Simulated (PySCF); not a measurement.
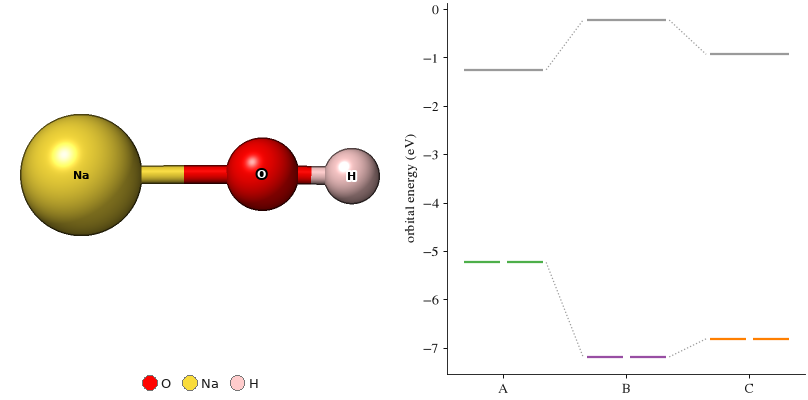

Frontier orbital energies of NaHO, SMILES [OH][Na], singlet at one geometry, aug-cc-pVTZ, PySCF, at a PBE0-D3(BJ)/def2-TZVP geometry (no frequency check). Empty levels are grey, levels within 0.1 eV stand side by side; all columns show the same few orbitals around the gap. Dotted lines join the HOMOs and the LUMOs.

Question: The columns come from CAM-B3LYP, PBE0 and ωB97X-D. Which is which?

Answer: A: PBE0 (HOMO −5.24, LUMO −1.25, separation 3.98 eV)
B: ωB97X-D (HOMO −7.19, LUMO −0.23, separation 6.96 eV)
C: CAM-B3LYP (HOMO −6.82, LUMO −0.94, separation 5.88 eV)

Limits of at least one run: empty levels above zero depend strongly on the basis.

Time and hardware: 3 timed runs behind this (inputs of 3 atoms) needed 2.8 to 7.8 s of wall time each, on one thread of Intel Xeon Platinum 8488C. The hosts were shared with other jobs, which can slow a run.
